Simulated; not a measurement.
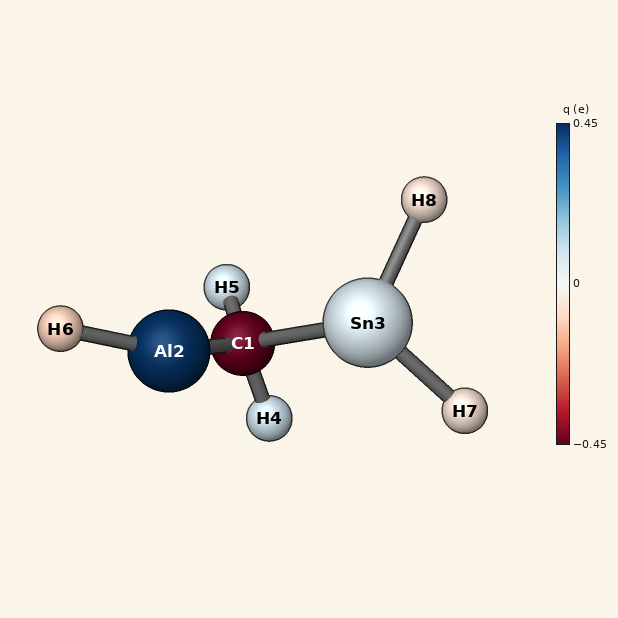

Atoms are coloured by their Mulliken charges. The computed structure is the end point of a PBE-D4/def2-SVP optimisation. No frequency run is at hand to confirm it as a minimum. Method: RKS PBE-D4/def2-SVP, core potentials on Sn.

Give the Mulliken charges atom by atom.

```json
{"atom": "C1", "value (e)": "−0.45"}
{"atom": "Al2", "value (e)": "0.44"}
{"atom": "Sn3", "value (e)": "0.06"}
{"atom": "H4", "value (e)": "0.09"}
{"atom": "H5", "value (e)": "0.08"}
{"atom": "H6", "value (e)": "−0.10"}
{"atom": "H7", "value (e)": "−0.06"}
{"atom": "H8", "value (e)": "−0.06"}
```

Mulliken values depend strongly on the basis set and can even reverse the polarity of a bond.

The run behind this (8 atoms in its input) needed 34 s of wall time on 2 threads of Intel Xeon Platinum 8259CL. The host was shared, so the time is rough. The program was a development build.
